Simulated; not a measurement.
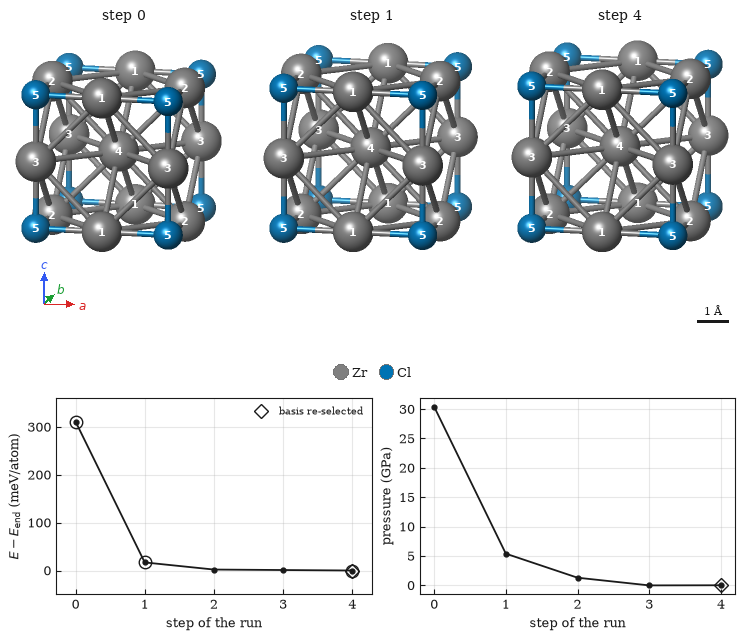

Frames of a relaxation of a crystal of Zr4Cl (a generated structure, set up in Pm-3m) (coarse preliminary run), marked on the history of the run. The picture is a ball-and-stick view of the cell of the calculation, seen slightly off an axis.

These are results of DFT PBE, scalar-relativistic, plane waves, PAW, not measurements. (plane-wave cutoff 420 eV; k-point mesh 4 × 4 × 4; occupations gaussian; smearing width 0.1 eV; no spin polarisation; cell and atoms relaxed; force threshold 0.04 eV/Å; at most 70 steps)

### What happens along the run?

No atom moves by more than 0.005 Å relative to the cell. Cell: a = b = c 4.535 → 4.829 Å (+6.5 %). Volume +20.7 %. Some distances before and after: Zr1–Zr2 3.207 → 3.414 Å, Zr1–Cl5 2.268 → 2.414 Å. The space group stays Pm-3m (No. 221). Over 3 accepted moves (4 points after the start) the energy falls by 311 meV per atom. All forces vanish by symmetry, so only the cell relaxes. The pressure goes from 30.41 to 0.01 GPa. The SCF was repeated once at an unchanged geometry on a basis and grid sized afresh for the cell, which shifted the energy by 1.0 meV per atom at most. Energy changes below include the shifts from bases selected anew. From step 0 to 1: volume +15.3 %, energy −294 meV per atom. From step 1 to 4: volume +4.6 %, energy −16.9 meV per atom.

Run time: the PBE cell relaxation behind this (5 atoms in its input) took 11 s of wall time on one thread of Intel Xeon Platinum 8488C (Sapphire Rapids), with a peak memory of 0.44 GiB. Command: `dft run input.yaml --threads 1 --pin off --max-ram 2560MiB --backend cpu --events-out ev --progress --plain --runs-dir out`. The host was shared with other jobs. The program was a development build.
